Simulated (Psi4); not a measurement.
# C4H4N2 (pyrazine): CCSD/cc-pVDZ

What is the energy change on altering one bond length of C4H4N2 (pyrazine) at CCSD/cc-pVDZ? The job is set up through a Python script.

The results are computed with Psi4 1.11.

2 further runs of the same task are left out: 2 set aside as unsound or not needed.

**1. The molecule**

C4H4N2 has 10 atoms, charge 0, and is taken as a singlet. SMILES: `c1cnccn1`. The coordinates come from a PBE0-D4/def2-TZVP relaxation.

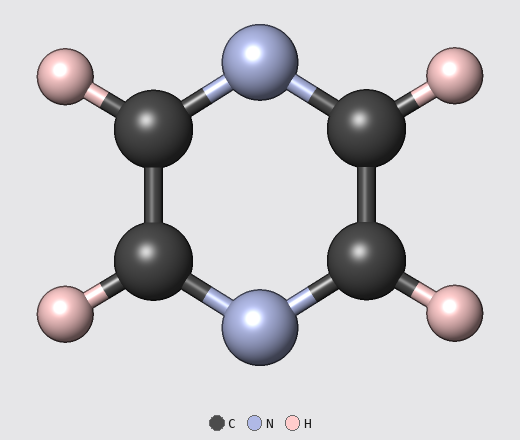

The structure, seen from a chosen angle (carbon dark grey, nitrogen light blue, hydrogen pink).

**2. The energy at CCSD/cc-pVDZ**

calc.py

```python
import psi4

psi4.set_memory(1600000000)
psi4.set_num_threads(1)
psi4.set_output_file('output.dat', False)

mol = psi4.geometry("""
0 1
C      0.476600    -0.947700    -0.800200
C     -0.498600    -1.217100     0.150600
N     -0.972600    -0.276100     0.956700
C     -0.460000     0.937500     0.800700
C      0.515200     1.206900    -0.150000
N      0.989300     0.265900    -0.956100
H      0.851400    -1.732600    -1.450700
H     -0.905400    -2.218000     0.262200
H     -0.834800     1.722400     1.451200
H      0.922000     2.207800    -0.261700
symmetry c1
no_reorient
no_com
""")

psi4.set_options(dict(basis='cc-pVDZ', puream=True, e_convergence=1e-09, d_convergence=1e-08, scf_type='pk', num_frozen_docc=6))

e, wfn = psi4.energy('ccsd', molecule=mol, return_wfn=True)
print(f'total energy {e:.8f} hartree = {e * 27.211386:.5f} eV')
```

The run is started by

```console
$ python calc.py
```

output.dat:

```text
[...]
  Running in c1 symmetry.
[...]
  Nuclear repulsion =  209.929167612492250
[...]
  Multiplicity = 1
[...]
  Nalpha       = 21
  Nbeta        = 21
[...]
    Number of basis functions: 104
[...]
   @RHF iter   1:  -262.62903689173908   -4.80596e-01   3.13738e-03 ADIIS/DIIS
[...]
   @RHF iter  11:  -262.70395590384447   -1.76215e-12   6.04235e-09 DIIS
[...]
    Orbital Energies [Eh]
    ---------------------
    Doubly Occupied:
       1A    -15.592034     2A    -15.592011     3A    -11.286163
       4A    -11.286122     5A    -11.284933     6A    -11.284919
       7A     -1.314238     8A     -1.224206     9A     -1.055638
      10A     -0.901076    11A     -0.890064    12A     -0.726854
      13A     -0.705611    14A     -0.673361    15A     -0.608363
      16A     -0.576110    17A     -0.548854    18A     -0.496849
      19A     -0.435334    20A     -0.405777    21A     -0.358471
[...]
  @RHF Final Energy:  -262.70395590384447
   => Energetics <=
    Nuclear Repulsion Energy =            209.9291676124922503
    One-Electron Energy =                -770.7722734737623114
    Two-Electron Energy =                 298.1391499574255590
    Total Energy =                       -262.7039559038444736
[...]
 Multipole Moments:
 ------------------------------------------------------------------------------------
     Multipole            Electronic (a.u.)      Nuclear  (a.u.)        Total (a.u.)
 ------------------------------------------------------------------------------------
 L = 1.  Multiply by 2.5417464519 to convert [e a0] to [Debye]
 Dipole X            :         -0.6601454            0.6600813           -0.0000641
 Dipole Y            :          0.4047171           -0.4047793           -0.0000623
 Dipole Z            :         -0.0223585            0.0222988           -0.0000597
 Magnitude           :                                                    0.0001075
[...]
      * MP2 total energy                      = -263.536606501146025
[...]
      * CCSD total energy                     = -263.563265576351228
```

On the terminal:

```text
total energy -263.56326558 hartree = -7171.92176 eV
```

It took 80 s on 1 thread of Intel Xeon Platinum 8488C (Sapphire Rapids), shared host; peak memory 0.92 GiB.

**3. The distorted shape**

c4h4n2.xyz

```xyz
10
C4H4N2
C      0.026840    -0.005821    -0.019601
C     -0.948360    -0.275221     0.931199
N     -1.422360     0.665779     1.737299
C     -0.909760     1.879379     1.581299
C      0.065440     2.148779     0.630599
N      0.539540     1.207779    -0.175501
H      0.851400    -1.732600    -1.450700
H     -1.355160    -1.276121     1.042799
H     -1.284560     2.664279     2.231799
H      0.472240     3.149679     0.518899
```

run.py

```python
import psi4

psi4.set_memory(1600000000)
psi4.set_num_threads(1)
psi4.set_output_file('c4h4n2.out', False)

with open('c4h4n2.xyz') as f:
    atoms = ''.join(f.readlines()[2:])
geom = psi4.geometry('0 1\n' + atoms + 'symmetry c1\nno_reorient\nno_com')

options = {'basis': 'cc-pVDZ', 'reference': 'rhf', 'puream': True, 'e_convergence': 1e-09, 'd_convergence': 1e-08, 'scf_type': 'pk', 'num_frozen_docc': 6}
psi4.set_options(options)

E, wfn = psi4.energy("ccsd", return_wfn=True)
print(f'ccsd energy: {E:.10f} Eh')
```

The run is started by

```console
$ python run.py
```

c4h4n2.out:

```text
[...]
  Running in c1 symmetry.
[...]
  Nuclear repulsion =  206.276670828525766
[...]
  Multiplicity = 1
[...]
  Nalpha       = 21
  Nbeta        = 21
[...]
    Number of basis functions: 104
[...]
   @RHF iter   1:  -262.38097489990827   -6.11731e-01   3.30658e-03 ADIIS/DIIS
[...]
   @RHF iter  15:  -262.48402440351026   -6.70752e-12   6.97565e-09 DIIS
[...]
    Orbital Energies [Eh]
    ---------------------
    Doubly Occupied:
       1A    -15.626485     2A    -15.617230     3A    -11.366111
       4A    -11.314852     5A    -11.311912     6A    -11.305661
       7A     -1.339104     8A     -1.248617     9A     -1.070100
      10A     -0.920343    11A     -0.896312    12A     -0.734283
      13A     -0.728576    14A     -0.663323    15A     -0.599581
      16A     -0.595852    17A     -0.517997    18A     -0.459876
      19A     -0.459363    20A     -0.379196    21A     -0.342468
[...]
  @RHF Final Energy:  -262.48402440351026
   => Energetics <=
    Nuclear Repulsion Energy =            206.2766708285257664
    One-Electron Energy =                -762.5269092722298865
    Two-Electron Energy =                 293.7662140401938586
    Total Energy =                       -262.4840244035102614
[...]
 Multipole Moments:
 ------------------------------------------------------------------------------------
     Multipole            Electronic (a.u.)      Nuclear  (a.u.)        Total (a.u.)
 ------------------------------------------------------------------------------------
 L = 1.  Multiply by 2.5417464519 to convert [e a0] to [Debye]
 Dipole X            :         33.9007369          -34.1867708           -0.2860339
 Dipole Y            :        -71.8958289           72.5708482            0.6750192
 Dipole Z            :        -59.9814393           60.5021500            0.5207107
 Magnitude           :                                                    0.8992252
[...]
      * MP2 total energy                      = -263.358870570256386
[...]
      * CCSD total energy                     = -263.395189112306298
```

Standard output:

```text
ccsd energy: -263.3951891123 Eh
```

It took 90 s on 1 thread of Intel Xeon Platinum 8488C (Sapphire Rapids), shared host; peak memory 0.92 GiB.

**4. Outcome**

Level: CCSD/cc-pVDZ, 6 core orbitals frozen.

```
                                                         quantity          value
                                        first shape: total energy  -263.56327 Eh
                 first shape: HOMO energy (Hartree–Fock orbitals)       -9.75 eV
                 first shape: LUMO energy (Hartree–Fock orbitals)        2.62 eV
               first shape: HOMO–LUMO gap (Hartree–Fock orbitals)       12.37 eV
         first shape: correlation energy (6 core orbitals frozen)     -859.3 mEh
                                       first shape: T1 diagnostic          0.011
                                    distorted shape: total energy  -263.39519 Eh
             distorted shape: HOMO energy (Hartree–Fock orbitals)       -9.32 eV
             distorted shape: LUMO energy (Hartree–Fock orbitals)       -0.02 eV
           distorted shape: HOMO–LUMO gap (Hartree–Fock orbitals)        9.30 eV
     distorted shape: correlation energy (6 core orbitals frozen)     -911.2 mEh
                                   distorted shape: T1 diagnostic          0.019
energy change with the C1–H7 bond stretched from 1.086 to 2.389 Å       4.574 eV
```

In words: One bond (distorted shape) is far stretched, which a spin-restricted single reference describes badly; a broken-symmetry solution may lie lower. With the C1–H7 bond stretched from 1.086 to 2.389 Å the energy rises by 4.57 eV (105 kcal/mol). The first shape isn't relaxed at this level, so the change isn't measured from a minimum. A restricted reference can't describe the breaking bond well at this length.
